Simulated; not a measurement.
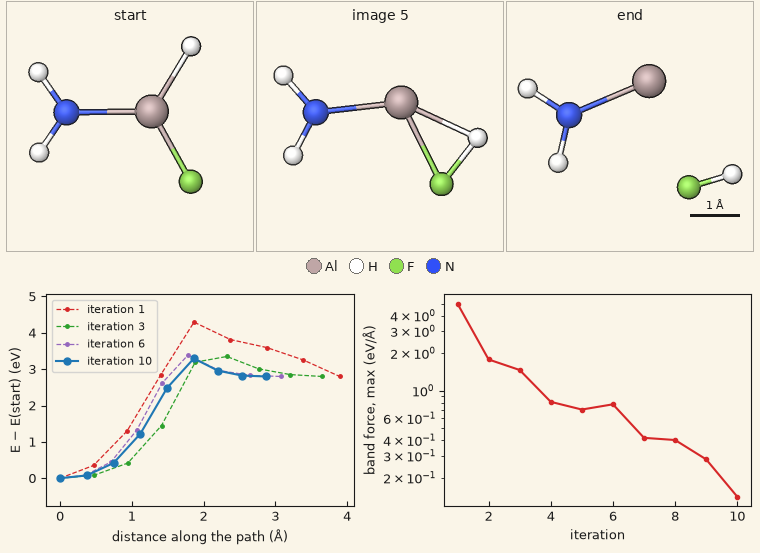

A nudged-elastic-band calculation for AlNH$_{3}$F. Images are numbered from 0 (start) to 8 (end). The plot follows the band through its iterations. Style: ball-and-stick. Shown face on.

These are results of RKS PBE0-D4/6-31G* in the program, not measurements. Settings: 7 movable images; climbing image; force threshold 0.05 eV/Å; iteration limit 10; starting path through a guess of the saddle point.

**Did the band converge, and can the barrier be trusted?**

The result isn't final. The band hadn't converged when the run stopped after 10 iterations. The largest component of the band force went from 5 to 0.14 eV/Å. The barrier read from it is provisional, though the highest image hardly moved in the last two iterations. The iteration limit was low. The first iteration put the highest image at 4.29 eV. The energy climbs by 3.29 eV to image 5 and then falls by 0.50 eV, so the end point sits at +2.80 eV.

The PBE0-D4/6-31G* path search behind this (6 atoms in its input) lasted 1.7 min of wall time on one thread of Arm Neoverse V1, with a peak memory of 0.1 GiB. The host was shared with other jobs. The program was a development build.
